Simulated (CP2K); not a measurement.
**PBE/TZV2P-MOLOPT-PBE-GTH (core potential) run of GeSiH6 (SMILES [SiH3][GeH3])**

Aim: the energy change on altering one bond length of GeSiH6 at PBE/TZV2P-MOLOPT-PBE-GTH (core potential), from 2 runs. 

Program for the calculation: CP2K 2026.2.

## (1) Starting point

GeSiH6 has 8 atoms, charge 0, and is taken as a singlet. SMILES: `[SiH3][GeH3]`. The shape is that of a PBE0-D4/def2-TZVP optimisation.

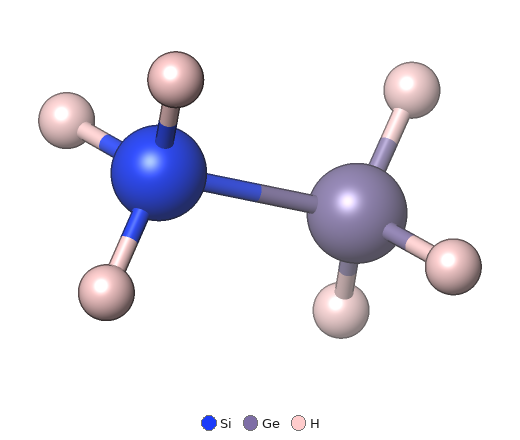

The structure, seen from a chosen angle (silicon blue, germanium purple, hydrogen pink).

## (2) The energy at PBE/TZV2P-MOLOPT-PBE-GTH (core potential)

molecule.xyz reads:

```xyz
8

Si    -0.516700     0.386500    -1.010200
Ge     0.529700    -0.393800     0.977400
H     -1.894900     0.857200    -0.710900
H     -0.590800    -0.708400    -2.013300
H      0.260800     1.514500    -1.587400
H      0.619100     0.733600     2.019400
H      1.954300    -0.890500     0.679100
H     -0.269300    -1.556200     1.590100
```

calc.inp reads:

```
&GLOBAL
  PROJECT_NAME calc
  RUN_TYPE ENERGY
  PRINT_LEVEL MEDIUM
&END GLOBAL

&FORCE_EVAL
  METHOD QUICKSTEP
  &DFT
    BASIS_SET_FILE_NAME BASIS_MOLOPT_UZH
    POTENTIAL_FILE_NAME POTENTIAL_UZH
    ! Quickstep
    &QS
      METHOD GPW
      EPS_DEFAULT 1.0E-10
    &END QS
    ! plane-wave cutoff in Ry
    &MGRID
      CUTOFF 400
      REL_CUTOFF 50
      NGRIDS 4
    &END MGRID
    ! no periodic images
    &POISSON
      PERIODIC NONE
      POISSON_SOLVER MULTIPOLE
    &END POISSON
    ! SCF settings
    &SCF
      SCF_GUESS ATOMIC
      EPS_SCF 1.0E-06
      MAX_SCF 80
      ADDED_MOS 5
      &DIAGONALIZATION
        ALGORITHM STANDARD
      &END DIAGONALIZATION
      &MIXING
        METHOD BROYDEN_MIXING
        ALPHA 0.3
        NBUFFER 8
      &END MIXING
    &END SCF
    ! functional
    &XC
      &XC_FUNCTIONAL PBE
      &END XC_FUNCTIONAL
    &END XC
    ! extra output
    &PRINT
      &MOMENTS
        PERIODIC F
        REFERENCE COM
        MAX_MOMENT 1
      &END MOMENTS
      &MO ON
        ENERGIES T
        OCCUPATION_NUMBERS T
        NDIGITS 6
        &EACH
          QS_SCF 0
        &END EACH
        ADD_LAST NUMERIC
      &END MO
      &HIRSHFELD OFF
      &END HIRSHFELD
    &END PRINT
  &END DFT
  &SUBSYS
    &CELL
      ABC 10.8 10.1 11
      PERIODIC NONE
    &END CELL
    &TOPOLOGY
      COORD_FILE_NAME molecule.xyz
      COORD_FILE_FORMAT XYZ
      &CENTER_COORDINATES
      &END CENTER_COORDINATES
    &END TOPOLOGY
    &KIND Si
      BASIS_SET TZV2P-MOLOPT-PBE-GTH-q4
      POTENTIAL GTH-PBE-q4
    &END KIND
    &KIND Ge
      BASIS_SET TZV2P-MOLOPT-PBE-GTH-q4
      POTENTIAL GTH-PBE-q4
    &END KIND
    &KIND H
      BASIS_SET TZV2P-MOLOPT-PBE-GTH-q1
      POTENTIAL GTH-PBE-q1
    &END KIND
  &END SUBSYS
&END FORCE_EVAL
```

Run with:

```
$ OMP_NUM_THREADS=1 cp2k.psmp -i calc.inp -o calc.out
```

What it wrote:

```text
CP2K| version string:                                       CP2K version 2026.2
[...]
 GLOBAL| Method name                                                        CP2K
[...]
 GLOBAL| Run type                                                         ENERGY
[...]
 DFT| Spin restricted Kohn-Sham (RKS) calculation                            RKS
 DFT| Multiplicity                                                             1
[...]
 DFT| Charge                                                                   0
[...]
 FUNCTIONAL| PBE:
 QS| Method:                                                                 GPW
[...]
 QS| Density cutoff [a.u.]:                                                200.0
[...]
 QS| Relative density cutoff [a.u.]:                                        25.0
[...]
                             - Atoms:                                          8
[...]
                             - Spherical basis functions:                    142
[...]
 Number of electrons:                                                         14
[...]
     1 NoMix/Diag. 0.30E+00    1.7     0.98206806       -10.8454152677 -1.08E+01
[...]
    20 Broy./Diag. 0.30E+00    2.0     0.00000088       -11.3443692821 -1.04E-06
  *** SCF run converged in    20 steps ***
[...]
  Overlap energy of the core charge distribution:               0.00000193700609
  Self energy of the core charge distribution:                -27.04772528226201
  Core Hamiltonian energy:                                      6.98708897015101
  Hartree energy:                                              13.12591789809266
  Exchange-correlation energy:                                 -4.40965280512767
  Total energy:                                               -11.34436928213991
[...]
                     Mulliken Population Analysis
 #  Atom  Element  Kind  Atomic population                           Net charge
       1     Si       1          3.572127                              0.427873
       2     Ge       2          3.852277                              0.147723
       3     H        3          1.081671                             -0.081671
       4     H        3          1.081922                             -0.081922
       5     H        3          1.081730                             -0.081730
       6     H        3          1.110256                             -0.110256
       7     H        3          1.109948                             -0.109948
       8     H        3          1.110069                             -0.110069
 # Total charge                             14.000000                 -0.000000
[...]
  Dipole moment [Debye]
    X= -0.3163487E-01 Y=  0.2312367E-01 Z= -0.6087780E-01  Total=      0.0723987
 ENERGY| Total FORCE_EVAL ( QS ) energy [hartree]            -11.344369282139914
[...]
```

Run time: 41 s. Hardware: 1 thread of Arm Neoverse V1, shared host; peak memory 1.6 GiB.

## (3) The distorted shape

gas.inp reads:

```
&GLOBAL
    PROJECT_NAME gas
    RUN_TYPE ENERGY
    PRINT_LEVEL MEDIUM
&END
&FORCE_EVAL
    METHOD QUICKSTEP
    &DFT
        BASIS_SET_FILE_NAME BASIS_MOLOPT_UZH
        POTENTIAL_FILE_NAME POTENTIAL_UZH
        &QS
            METHOD GPW
            EPS_DEFAULT 1.0E-10
        &END
        # plane-wave cutoff in Ry
        &MGRID
            CUTOFF 400
            REL_CUTOFF 50
            NGRIDS 4
        &END
        &POISSON
            PERIODIC NONE
            POISSON_SOLVER MULTIPOLE
        &END
        &SCF
            SCF_GUESS ATOMIC
            EPS_SCF 1.0E-06
            MAX_SCF 30
            &OT
                MINIMIZER DIIS
                PRECONDITIONER FULL_ALL
            &END
            &OUTER_SCF
                EPS_SCF 1.0E-06
                MAX_SCF 8
            &END
        &END
        # exchange and correlation
        &XC
            &XC_FUNCTIONAL PBE
            &END
        &END
        &PRINT
            &MOMENTS
                PERIODIC F
                REFERENCE COM
                MAX_MOMENT 1
            &END
            &MO_CUBES
                NLUMO 5
                NHOMO -1
                WRITE_CUBE F
            &END
            &HIRSHFELD OFF
            &END
        &END
    &END
    # atoms, cell and kinds
    &SUBSYS
        &CELL
            ABC 10.8 10.6 11
            PERIODIC NONE
        &END
        &COORD
            Si     4.853600     5.425364     4.486750
            Ge     5.900000     4.645064     6.474350
            H      3.475400     5.896063     4.786050
            H      4.779500     4.330464     3.483650
            H      6.019831     7.117336     3.620964
            H      5.989400     5.772464     7.516350
            H      7.324600     4.148364     6.176050
            H      5.101000     3.482664     7.087050
        &END
        &KIND Si
            BASIS_SET TZV2P-MOLOPT-PBE-GTH-q4
            POTENTIAL GTH-PBE-q4
        &END
        &KIND Ge
            BASIS_SET TZV2P-MOLOPT-PBE-GTH-q4
            POTENTIAL GTH-PBE-q4
        &END
        &KIND H
            BASIS_SET TZV2P-MOLOPT-PBE-GTH-q1
            POTENTIAL GTH-PBE-q1
        &END
    &END
&END
```

Run with:

```
$ OMP_NUM_THREADS=1 cp2k.psmp gas.inp > gas.out
```

What it wrote:

```text
CP2K| version string:                                       CP2K version 2026.2
[...]
 GLOBAL| Method name                                                        CP2K
[...]
 GLOBAL| Run type                                                         ENERGY
[...]
 DFT| Spin restricted Kohn-Sham (RKS) calculation                            RKS
 DFT| Multiplicity                                                             1
[...]
 DFT| Charge                                                                   0
[...]
 FUNCTIONAL| PBE:
 QS| Method:                                                                 GPW
[...]
 QS| Density cutoff [a.u.]:                                                200.0
[...]
 QS| Relative density cutoff [a.u.]:                                        25.0
[...]
                             - Atoms:                                          8
[...]
                             - Spherical basis functions:                    142
[...]
 Number of electrons:                                                         14
[...]
     1 OT DIIS     0.15E+00    1.7     0.10804732       -10.3976579150 -1.04E+01
[...]
    17 OT DIIS     0.15E+00    1.7     0.00000077       -11.2775085740 -1.69E-10
  *** SCF run converged in    17 steps ***
[...]
  Overlap energy of the core charge distribution:               0.00000192809740
  Self energy of the core charge distribution:                -27.04772528226201
  Core Hamiltonian energy:                                      6.76700162740040
  Hartree energy:                                              13.30552640183956
  Exchange-correlation energy:                                 -4.30231324906195
  Total energy:                                               -11.27750857398660
[...]
                     Mulliken Population Analysis
 #  Atom  Element  Kind  Atomic population                           Net charge
       1     Si       1          3.595485                              0.404515
       2     Ge       2          3.819137                              0.180863
       3     H        3          1.065112                             -0.065112
       4     H        3          1.065457                             -0.065457
       5     H        3          1.126994                             -0.126994
       6     H        3          1.108547                             -0.108547
       7     H        3          1.108351                             -0.108351
       8     H        3          1.110916                             -0.110916
 # Total charge                             14.000000                 -0.000000
[...]
  Dipole moment [Debye]
    X= -0.4600301E+00 Y= -0.8387887E+00 Z=  0.5487322E+00  Total=      1.1028604
[...]
 WARNING : did not converge in ot_eigensolver
 number of iterations          299  exceeded maximum
 current gradient / target gradient   2.5789531918438271E-005  /    1.0000000000000001E-005
[...]
 HOMO - LUMO gap [eV] :    4.333360
 ENERGY| Total FORCE_EVAL ( QS ) energy [hartree]            -11.277508573986603
[...]
```

Run time: 33 s. Hardware: 1 thread of Arm Neoverse V1, shared host; peak memory 0.93 GiB.

## (4) What came out

At PBE/TZV2P-MOLOPT-PBE-GTH (core potential):

```
                                                          quantity         value
                                         first shape: total energy  -11.34437 Eh
                                        first shape: dipole moment        0.07 D
                                          first shape: HOMO energy      -7.17 eV
                                          first shape: LUMO energy      -0.41 eV
                                        first shape: HOMO–LUMO gap       6.76 eV
                                     distorted shape: total energy  -11.27751 Eh
                                    distorted shape: dipole moment        1.10 D
                                      distorted shape: HOMO energy      -6.83 eV
                                      distorted shape: LUMO energy      -2.50 eV
                                    distorted shape: HOMO–LUMO gap       4.33 eV
energy change with the Si1–H5 bond stretched from 1.487 to 2.230 Å      1.819 eV
```

With the Si1–H5 bond stretched from 1.487 to 2.230 Å the energy rises by 1.82 eV (176 kJ/mol). The first shape isn't relaxed at this level, so the change isn't measured from a minimum.
